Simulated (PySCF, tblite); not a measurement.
# C₆H₁₁NS: diradical character

Wanted: diradical character for C₆H₁₁NS (`C=C(C)C(=S)N(C)C`).

Programs: tblite 0.8.0 and PySCF 2.14.0, with routines of our own; each step states its level. All values are computed. Atoms count from 0.

### 1 The starting structure

19 atoms, charge 0, high-spin multiplicity 1; geometry from: distance geometry.

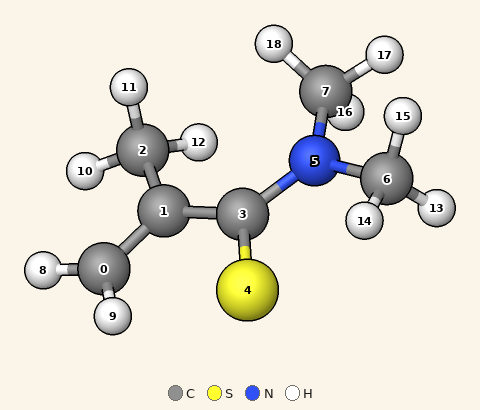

The starting geometry (carbon grey, sulfur yellow, nitrogen blue, hydrogen white).

### 2 Geometry optimisation with GFN2-xTB, multiplicity 1

What the job is given:

```
{"job": {"kind": "relax", "method": "GFN2-xTB"}, "charge": 0, "multiplicity": 1}
C      2.185200     0.780400    -1.277800
C      1.341200     0.196000    -0.422600
C      1.940500    -0.722700     0.565200
C     -0.055500     0.527200    -0.560300
S     -0.424400     1.595300    -1.769800
N     -1.126400     0.044500     0.215700
C     -2.464700     0.553600    -0.146200
C     -1.069500    -0.872200     1.301800
H      3.248600     0.581800    -1.237200
H      1.852700     1.469100    -2.040100
H      2.994400    -0.987700     0.301800
H      1.923200    -0.162900     1.545100
H      1.313000    -1.618100     0.650200
H     -2.979300    -0.280800    -0.635900
H     -2.355300     1.436900    -0.799800
H     -2.900000     0.892800     0.803900
H     -1.011500    -1.947700     0.988800
H     -2.081800    -0.824900     1.815000
H     -0.330400    -0.660400     2.090400
```

On the command line:

```console
OMP_NUM_THREADS=1 python exch_run.py task.json out
```

One launch serves the whole session: the jobs run in the order shown.

Standard output:

```text
step      E/eV     max force
  0    -668.44609    3.266
  1    -668.79014    0.901
  2    -668.85524    0.632
  3    -668.92358    0.400
  4    -668.94109    0.341
  5    -668.95848    0.262
  6    -668.96883    0.294
  7    -668.98399    0.363
  8    -668.99530    0.282
  9    -669.00434    0.260
 10    -669.01262    0.243
 11    -669.02232    0.277
 12    -669.03143    0.244
 13    -669.03820    0.186
 14    -669.04309    0.137
 15    -669.04671    0.144
 16    -669.04859    0.095
 17    -669.04942    0.060
 18    -669.04996    0.053
 19    -669.05050    0.058
 20    -669.05104    0.066
 21    -669.05158    0.068
 22    -669.05217    0.068
 23    -669.05287    0.063
 24    -669.05356    0.067
 25    -669.05408    0.048
 26    -669.05444    0.046
 27    -669.05475    0.044
 28    -669.05508    0.051
 29    -669.05541    0.043
 30    -669.05578    0.048
 31    -669.05627    0.074
 32    -669.05692    0.088
 33    -669.05765    0.075
 34    -669.05816    0.045
 35    -669.05839    0.030
 36    -669.05852    0.028
 37    -669.05866    0.029
 38    -669.05881    0.030
 39    -669.05896    0.028
 40    -669.05909    0.028
 41    -669.05922    0.028
 42    -669.05939    0.033
 43    -669.05965    0.044
 44    -669.06000    0.040
 45    -669.06040    0.043
 46    -669.06078    0.049
 47    -669.06119    0.048
 48    -669.06169    0.058
 49    -669.06222    0.065
 50    -669.06278    0.066
 51    -669.06353    0.075
 52    -669.06495    0.111
 53    -669.06578    0.255
 54    -669.06853    0.282
 55    -669.07373    0.182
 56    -669.07156    0.386
 57    -669.07711    0.185
 58    -669.08184    0.115
 59    -669.08473    0.100
 60    -669.08703    0.151
 61    -669.08959    0.104
 62    -669.09327    0.156
 63    -669.09542    0.173
 64    -669.09850    0.146
 65    -669.10098    0.142
 66    -669.10279    0.141
 67    -669.10499    0.118
 68    -669.10659    0.059
 69    -669.10758    0.072
 70    -669.10877    0.078
 71    -669.10948    0.061
 72    -669.11016    0.052
 73    -669.11091    0.045
 74    -669.11183    0.056
 75    -669.11269    0.068
 76    -669.11347    0.064
 77    -669.11430    0.067
 78    -669.11541    0.074
 79    -669.11686    0.092
 80    -669.11835    0.081
 81    -669.11977    0.077
 82    -669.12133    0.076
 83    -669.12307    0.086
 84    -669.12508    0.148
 85    -669.12701    0.109
 86    -669.13017    0.133
 87    -669.13671    0.184
 88    -669.14648    0.290
 89    -669.15431    0.279
 90    -669.16620    0.271
 91    -669.17881    0.308
 92    -669.17431    0.437
 93    -669.19309    0.321
 94    -669.19713    0.328
 95    -669.20748    0.202
 96    -669.21767    0.390
 97    -669.22767    0.199
 98    -669.23992    0.221
 99    -669.24761    0.347
100    -669.25596    0.187
101    -669.26280    0.166
102    -669.27364    0.236
103    -669.27801    0.468
104    -669.29207    0.313
105    -669.29921    0.211
106    -669.30745    0.298
107    -669.31222    0.210
108    -669.31534    0.199
109    -669.31904    0.141
110    -669.32187    0.143
111    -669.32387    0.113
112    -669.32505    0.126
113    -669.32599    0.088
114    -669.32667    0.070
115    -669.32773    0.068
116    -669.32848    0.103
117    -669.32927    0.060
118    -669.32976    0.053
119    -669.33019    0.046
120    -669.33064    0.056
121    -669.33115    0.055
122    -669.33154    0.046
123    -669.33194    0.048
124    -669.33243    0.053
125    -669.33300    0.066
126    -669.33345    0.047
127    -669.33375    0.042
128    -669.33404    0.043
129    -669.33446    0.063
130    -669.33510    0.069
131    -669.33596    0.071
132    -669.33710    0.082
133    -669.33853    0.101
134    -669.34051    0.129
135    -669.33946    0.276
136    -669.34370    0.098
137    -669.34508    0.078
138    -669.34671    0.183
139    -669.34842    0.071
140    -669.34959    0.085
141    -669.34830    0.333
142    -669.35316    0.149
143    -669.35443    0.052
144    -669.35569    0.123
145    -669.35663    0.082
146    -669.35844    0.086
147    -669.36006    0.160
148    -669.36163    0.085
149    -669.36257    0.115
150    -669.36426    0.098
151    -669.36636    0.106
152    -669.36761    0.092
153    -669.36888    0.148
154    -669.37069    0.077
155    -669.37183    0.073
156    -669.37282    0.097
157    -669.37348    0.076
158    -669.37454    0.077
159    -669.37583    0.107
160    -669.37689    0.084
161    -669.37798    0.110
162    -669.37943    0.179
163    -669.38180    0.125
164    -669.38383    0.114
165    -669.38556    0.126
166    -669.38698    0.217
167    -669.38971    0.117
168    -669.39140    0.160
169    -669.39307    0.086
170    -669.39499    0.082
171    -669.39679    0.112
172    -669.39823    0.082
173    -669.39906    0.109
174    -669.39988    0.118
175    -669.40069    0.050
176    -669.40183    0.070
177    -669.40308    0.075
178    -669.40390    0.069
179    -669.40442    0.053
180    -669.40480    0.056
181    -669.40520    0.062
182    -669.40564    0.055
183    -669.40607    0.044
184    -669.40646    0.048
185    -669.40684    0.055
186    -669.40718    0.047
187    -669.40749    0.046
188    -669.40779    0.054
189    -669.40811    0.049
190    -669.40853    0.050
191    -669.40897    0.052
192    -669.40952    0.060
193    -669.41004    0.059
194    -669.41049    0.048
195    -669.41091    0.055
196    -669.41142    0.060
197    -669.41199    0.060
198    -669.41254    0.066
199    -669.41300    0.061
200    -669.41338    0.053
201    -669.41368    0.039
202    -669.41395    0.030
203    -669.41418    0.033
204    -669.41440    0.042
205    -669.41481    0.048
206    -669.41530    0.045
207    -669.41579    0.049
208    -669.41622    0.053
209    -669.41664    0.048
210    -669.41705    0.063
211    -669.41747    0.045
212    -669.41791    0.039
213    -669.41826    0.040
214    -669.41852    0.042
215    -669.41879    0.036
216    -669.41892    0.023
217    -669.41898    0.015
```

Hardware: 1 thread of Arm Neoverse V1, shared host.

Step by step: (not every step is listed)

```tsv
step	energy from step 0 (eV)	largest force (eV/Å)
0	0.0000	3.2661
1	-0.3440	0.9014
2	-0.4091	0.6319
3	-0.4775	0.4002
4	-0.4950	0.3408
5	-0.5124	0.2623
6	-0.5227	0.2938
7	-0.5379	0.3632
8	-0.5492	0.2821
28	-0.6090	0.0505
48	-0.6156	0.0581
68	-0.6605	0.0585
88	-0.7004	0.2898
108	-0.8692	0.1986
128	-0.8879	0.0428
148	-0.9155	0.0847
168	-0.9453	0.1598
188	-0.9617	0.0544
208	-0.9701	0.0534
212	-0.9718	0.0394
213	-0.9722	0.0400
214	-0.9724	0.0421
215	-0.9727	0.0358
216	-0.9728	0.0232
217	-0.9729	0.0149
```

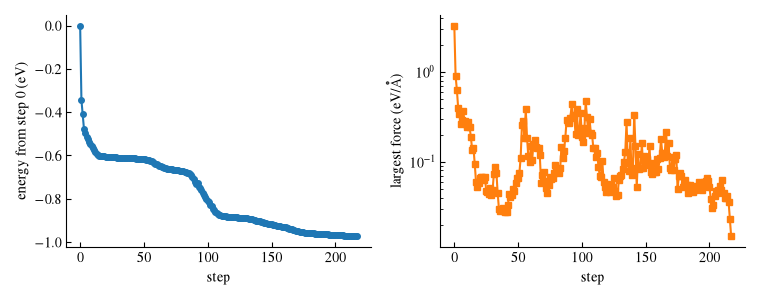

Energy and force, step by step.

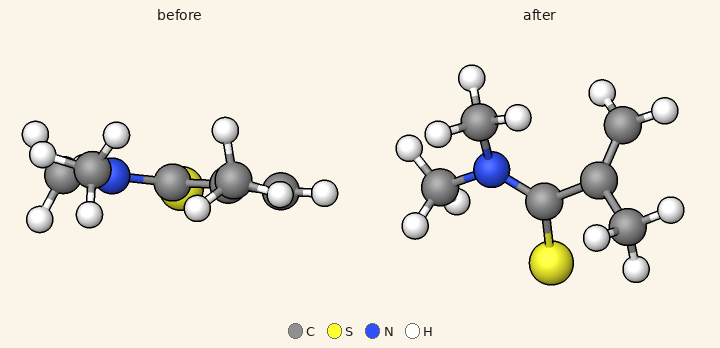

The geometry before (left) and after (right).

Distances of close pairs at the start and the end, largest changes first:

```tsv
bond	before (Å)	after (Å)	change (Å)
C3–N5	1.408	1.339	-0.068
C2–H11	1.129	1.086	-0.042
C7–H17	1.136	1.094	-0.042
C1–C3	1.442	1.478	+0.035
N5–C6	1.477	1.444	-0.033
C2–H10	1.118	1.089	-0.030
C7–H16	1.122	1.093	-0.028
C1–C2	1.476	1.497	+0.021
```

The final coordinates are the input of the step that follows.

### 3 Relaxing the molecule at PBE0-D3(BJ)/def2-SVP, multiplicity 1

What the job is given:

```
{"job": {"kind": "geom", "xc": "PBE0", "basis": "def2-SVP", "d3": "d3bj", "grid": 1, "mult": 1}, "charge": 0, "multiplicity": 1}
C      1.793694     1.089182     0.330894
C      1.301451    -0.005150    -0.238503
C      2.126536    -1.217278    -0.539475
C     -0.094582    -0.046066    -0.720634
S     -0.351116    -0.297724    -2.334667
N     -1.107519     0.175653     0.127117
C     -2.460745     0.250558    -0.370974
C     -0.971384     0.179585     1.562790
H      2.831056     1.157860     0.611380
H      1.187237     1.961386     0.508703
H      2.058236    -1.449114    -1.600948
H      3.166763    -1.053643    -0.272377
H      1.747517    -2.078883     0.011407
H     -2.876798    -0.748329    -0.529269
H     -2.464652     0.772117    -1.328240
H     -3.077073     0.791345     0.344346
H     -1.645393    -0.565159     1.994698
H     -1.233242     1.160922     1.968764
H      0.050407    -0.058561     1.848263
```

Standard output:

```text
step   0  E = -687.37264033  max force = 0.011834
step   1  E = -687.37420304  max force = 0.004506
step   2  E = -687.37334438  max force = 0.008835
step   3  E = -687.37454856  max force = 0.003071
step   4  E = -687.37465843  max force = 0.000959
step   5  E = -687.37465319  max force = 0.001345
step   6  E = -687.37468228  max force = 0.000389
step   7  E = -687.37468679  max force = 0.000337
optimisation converged
```

Wall time 1.9 min (1 thread of Arm Neoverse V1, shared host); peak memory 0.65 GiB.

Along the way: (the energy doesn't fall at every step)

```tsv
step	energy from step 0 (eV)	largest force component (eV/Å)
0	0.0000	0.6085
1	-0.0425	0.2317
2	-0.0192	0.4543
3	-0.0519	0.1579
4	-0.0549	0.0493
5	-0.0548	0.0692
6	-0.0556	0.0200
7	-0.0557	0.0173
```

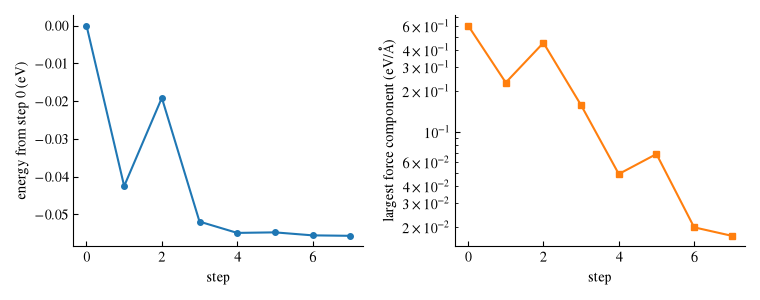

Energy and largest force along the relaxation.

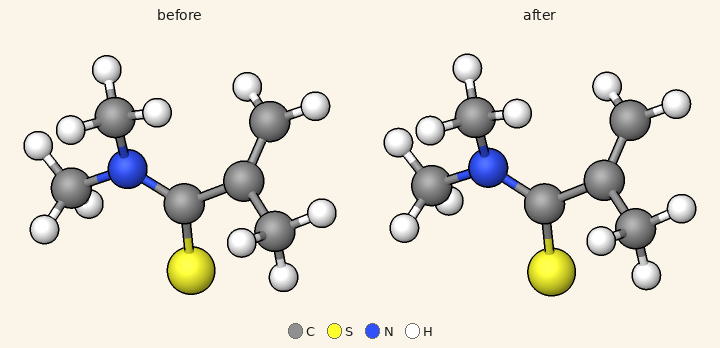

The geometry before (left) and after (right).

Distances of close pairs at the start and the end, largest changes first:

```tsv
bond	before (Å)	after (Å)	change (Å)
C1–C3	1.478	1.496	+0.019
C0–H8	1.077	1.093	+0.017
C0–H9	1.077	1.093	+0.016
C0–C1	1.328	1.340	+0.012
C2–H12	1.091	1.103	+0.012
C2–H11	1.086	1.099	+0.012
C2–H10	1.089	1.100	+0.012
C6–H15	1.088	1.099	+0.011
```

The next job starts from the end point, and lists it.

```tsv
at the end point	value
point group (found at 0.08 Å tolerance)	C1
dipole moment (D)	n/a
```

### 4 Geometry optimisation at PBE0-D3(BJ)/def2-SVP, multiplicity 3

What the job is given:

```
{"job": {"kind": "geom", "xc": "PBE0", "basis": "def2-SVP", "d3": "d3bj", "grid": 1, "mult": 3, "from_first": true}, "charge": 0, "multiplicity": 3}
C      1.782357     1.113449     0.305237
C      1.302617    -0.007956    -0.250618
C      2.143797    -1.221641    -0.498367
C     -0.104841    -0.051288    -0.755945
S     -0.349962    -0.339885    -2.373633
N     -1.108140     0.186918     0.113599
C     -2.466839     0.283619    -0.372018
C     -0.969961     0.151786     1.554640
H      2.832764     1.191295     0.598956
H      1.152508     1.995170     0.451366
H      2.122793    -1.468828    -1.570197
H      3.182182    -1.058549    -0.178960
H      1.740947    -2.094955     0.041358
H     -2.899843    -0.715481    -0.554546
H     -2.482291     0.824370    -1.327406
H     -3.075703     0.811539     0.375159
H     -1.661329    -0.597920     1.974214
H     -1.213686     1.129823     2.002490
H      0.053025    -0.112764     1.837945
```

Standard output:

```text
step   0  E = -687.26625778  max force = 0.062004
step   1  E = -687.27655382  max force = 0.020016
step   2  E = -687.28109857  max force = 0.021532
step   3  E = -687.28501990  max force = 0.020196
step   4  E = -687.28891719  max force = 0.019324
step   5  E = -687.29410791  max force = 0.018677
step   6  E = -687.29677820  max force = 0.011789
step   7  E = -687.29776088  max force = 0.011959
step   8  E = -687.29863585  max force = 0.004783
step   9  E = -687.29916980  max force = 0.004377
step  10  E = -687.29964704  max force = 0.004450
step  11  E = -687.29984734  max force = 0.002185
step  12  E = -687.29991327  max force = 0.001547
step  13  E = -687.29994752  max force = 0.000845
step  14  E = -687.29998886  max force = 0.001671
step  15  E = -687.30003744  max force = 0.002171
step  16  E = -687.30010805  max force = 0.001630
step  17  E = -687.30018042  max force = 0.001815
step  18  E = -687.30022283  max force = 0.001611
step  19  E = -687.30032798  max force = 0.001426
step  20  E = -687.30041287  max force = 0.001035
step  21  E = -687.30044912  max force = 0.001164
step  22  E = -687.30046313  max force = 0.001125
step  23  E = -687.30047615  max force = 0.000768
step  24  E = -687.30048282  max force = 0.000582
step  25  E = -687.30048774  max force = 0.000737
step  26  E = -687.30049033  max force = 0.000487
step  27  E = -687.30048959  max force = 0.000113
optimisation converged
```

Run time: 12 min. Hardware: 1 thread of Arm Neoverse V1, shared host; peak memory 0.76 GiB.

The steps of the relaxation:

```tsv
step	energy from step 0 (eV)	largest force component (eV/Å)
0	0.0000	3.1884
1	-0.2802	1.0293
2	-0.4038	1.1072
3	-0.5105	1.0385
4	-0.6166	0.9937
5	-0.7578	0.9604
6	-0.8305	0.6062
7	-0.8572	0.6150
8	-0.8811	0.2460
9	-0.8956	0.2251
10	-0.9086	0.2288
11	-0.9140	0.1124
12	-0.9158	0.0795
13	-0.9167	0.0435
14	-0.9179	0.0859
15	-0.9192	0.1116
16	-0.9211	0.0838
17	-0.9231	0.0933
18	-0.9242	0.0828
19	-0.9271	0.0733
20	-0.9294	0.0532
21	-0.9304	0.0599
22	-0.9308	0.0578
23	-0.9311	0.0395
24	-0.9313	0.0299
25	-0.9314	0.0379
26	-0.9315	0.0250
27	-0.9315	0.0058
```

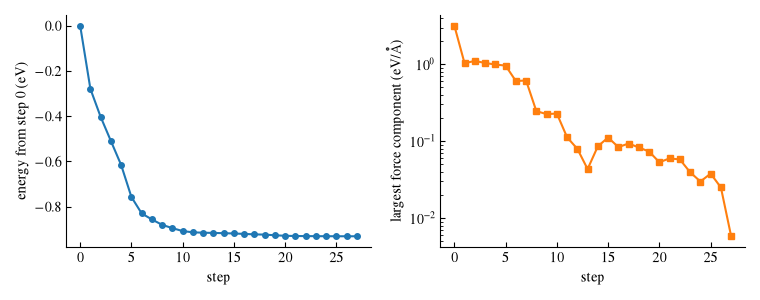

Energy and largest force along the relaxation.

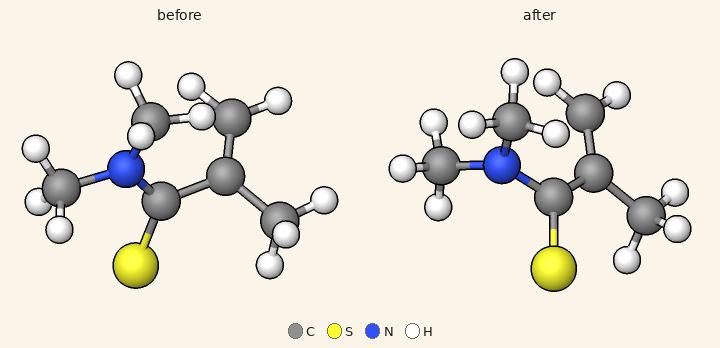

The geometry before (left) and after (right).

Distances of close pairs at the start and the end, largest changes first:

```tsv
bond	before (Å)	after (Å)	change (Å)
C1–C3	1.496	1.407	-0.089
C3–N5	1.349	1.408	+0.059
C3–S4	1.661	1.713	+0.051
C0–C1	1.340	1.377	+0.036
C6–H15	1.099	1.107	+0.008
N5–C7	1.448	1.440	-0.008
N5–C6	1.446	1.440	-0.006
C1–C2	1.497	1.503	+0.005
```

The end geometry:

```xyz
19
charge 0, multiplicity 3
C     1.46593    1.18708    0.18312
C     1.25382   -0.08250   -0.30537
C     2.35815   -0.87312   -0.94829
C    -0.00568   -0.70460   -0.22785
S    -0.52631   -2.25106   -0.74832
N    -1.16677   -0.13697    0.33117
C    -1.99632    0.73860   -0.45506
C    -1.39945   -0.21256    1.75006
H     2.44839    1.65790    0.11621
H     0.66150    1.75980    0.65014
H     2.10006   -1.13475   -1.98730
H     3.30117   -0.31006   -0.95566
H     2.52313   -1.82302   -0.41444
H    -3.06136    0.57466   -0.22353
H    -1.83056    0.53458   -1.52026
H    -1.76272    1.80357   -0.26138
H    -2.47174   -0.35770    1.95948
H    -1.07025    0.71004    2.26650
H    -0.84059   -1.06119    2.16403
```

```tsv
at the end point	value
point group (found at 0.08 Å tolerance)	Cs
dipole moment (D)	n/a
⟨S²⟩	2.035
```

### 5 Diradical character (C6H11NS (triplet)): CASSCF and SC-NEVPT2/def2-SVP (4,4), geometry of multiplicity 1

Settings changed since step 4:

```diff
@@ -1,2 +1,2 @@
-{"job": {"kind": "geom", "xc": "PBE0", "basis": "def2-SVP", "d3": "d3bj", "grid": 1, "mult": 3, "from_first": true}, "charge": 0, "multiplicity": 3}
+{"job": {"kind": "cas", "basis": "def2-SVP", "active": "natural", "max": 6}, "charge": 0, "high_spin_multiplicity": 3}
 C      1.782357     1.113449     0.305237
```

Level: CASSCF and SC-NEVPT2/def2-SVP spin states, gas phase.

Standard output:

```text
start orbitals: natural orbitals of the high-spin HF determinant (converged)
active space: 4 electrons in 4 orbitals, 33 closed; orbitals optimised for multiplicities 3 1
macro   0  E = -685.1890223526  dE =  0.000e+00  |g| = 1.951e-01
macro   1  E = -685.1945593861  dE = -5.537e-03  |g| = 5.982e-02
macro   2  E = -685.1954800593  dE = -9.207e-04  |g| = 2.818e-02
macro   3  E = -685.1957772290  dE = -2.972e-04  |g| = 1.728e-02
macro   4  E = -685.1961197135  dE = -3.425e-04  |g| = 2.033e-02
macro   5  E = -685.1967005179  dE = -5.808e-04  |g| = 2.992e-02
macro   6  E = -685.1972762025  dE = -5.757e-04  |g| = 2.855e-02
macro   7  E = -685.1976320795  dE = -3.559e-04  |g| = 1.598e-02
macro   8  E = -685.1977591789  dE = -1.271e-04  |g| = 6.217e-03
macro   9  E = -685.1977996445  dE = -4.047e-05  |g| = 5.351e-03
macro  10  E = -685.1978202244  dE = -2.058e-05  |g| = 4.353e-03
macro  11  E = -685.1978313025  dE = -1.108e-05  |g| = 2.545e-03
macro  12  E = -685.1978336917  dE = -2.389e-06  |g| = 1.221e-03
macro  13  E = -685.1978342390  dE = -5.473e-07  |g| = 5.963e-04
macro  14  E = -685.1978343883  dE = -1.493e-07  |g| = 3.474e-04
macro  15  E = -685.1978344250  dE = -3.665e-08  |g| = 1.376e-04
CASSCF converged, mean energy = -685.1978344250
2S+1 = 3  root 0  E(CAS) = -685.13919503  E(NEVPT2) = -686.22511428  occupations 1.909 1.008 0.993 0.090
2S+1 = 3  root 1  E(CAS) = -685.07757719  E(NEVPT2) = -686.18202125  occupations 1.903 1.028 0.976 0.094
2S+1 = 1  root 0  E(CAS) = -685.25647382  E(NEVPT2) = -686.35328615  occupations 1.929 1.909 0.096 0.065
2S+1 = 1  root 1  E(CAS) = -685.00906140  E(NEVPT2) = -686.18370018  occupations 1.896 1.623 0.392 0.090
2S+1 = 1  root 2  E(CAS) = -684.98018497  E(NEVPT2) = -686.09844716  occupations 1.595 1.111 0.898 0.395
D(spin-spin) = -0.2026 cm-1, E/D = 0.045
D(spin-orbit) = 0.0013 cm-1, D(total) = -0.2015 cm-1, E/D = 0.044
```

Wall time 40 s (1 thread of Arm Neoverse V1, shared host); peak memory 0.67 GiB.

From this job:

```tsv
quantity	value
low less high spin (NEVPT2)	-80.4 kcal/mol
diradical index y0	0.10
zero-field D	-0.202 cm⁻¹
```

Mulliken spin populations of the high-spin state:

C0 0.11; C1 -0.04; C2 0.01; C3 0.66; S4 0.99; N5 0.23; C6 0.00; C7 0.00; H8 0.00; H9 0.00; H10 0.00; H11 0.00; H12 0.00; H13 0.01; H14 0.00; H15 0.00; H16 0.01; H17 0.01; H18 0.00

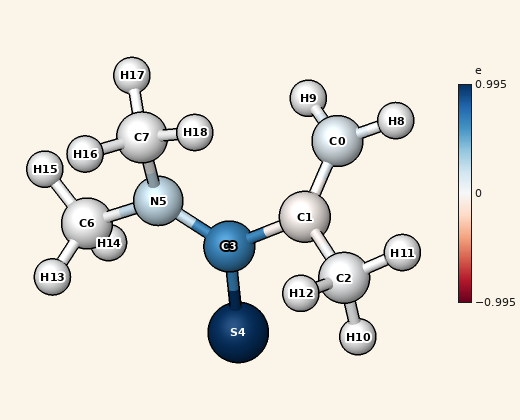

Mulliken spin populations of the high-spin state, as colours on the atoms.

The fields below are evaluated on a grid from the run's orbitals.

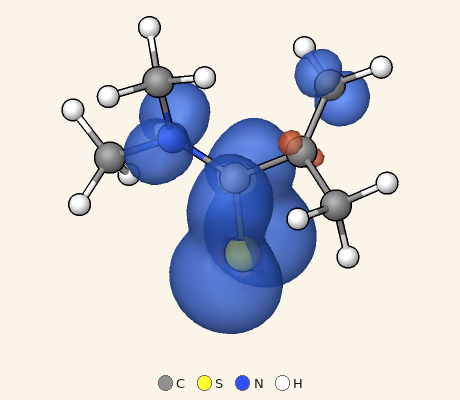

Spin density at ±0.03 e/Å³ (alpha excess blue, beta excess red).

(Part 1 of 3 ends here.)
